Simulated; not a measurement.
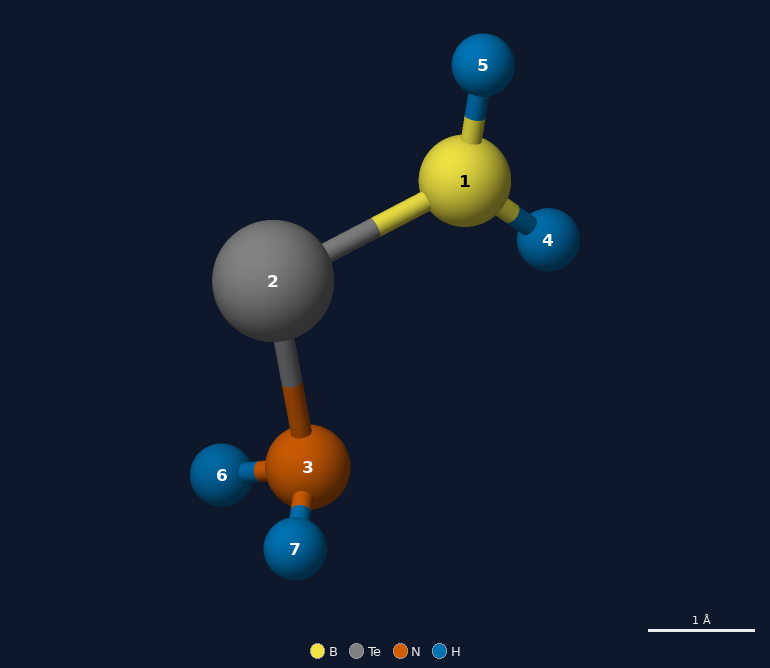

Orthographic view with a scale bar. Computed geometry: PBE-D4/def2-SVP optimisation. No frequency run is at hand to confirm it as a minimum.

Write Cartesian coordinates in Å in the frame of the picture: x to the right, y up, z towards the viewer, origin at the mean of the atomic positions.

```xyz
7
BH4NTe
B    0.89   1.34   0.24
Te  -0.92   0.39   0.71
N   -0.60  -1.37  -0.42
H    1.69   0.78  -0.48
H    1.07   2.44   0.74
H   -1.41  -1.45  -1.04
H   -0.72  -2.14   0.26
```

The calculation behind this (7 atoms in its input) needed 13 s of wall time on 2 threads of Arm Neoverse V2. The host was shared with other jobs. The program was a development build.
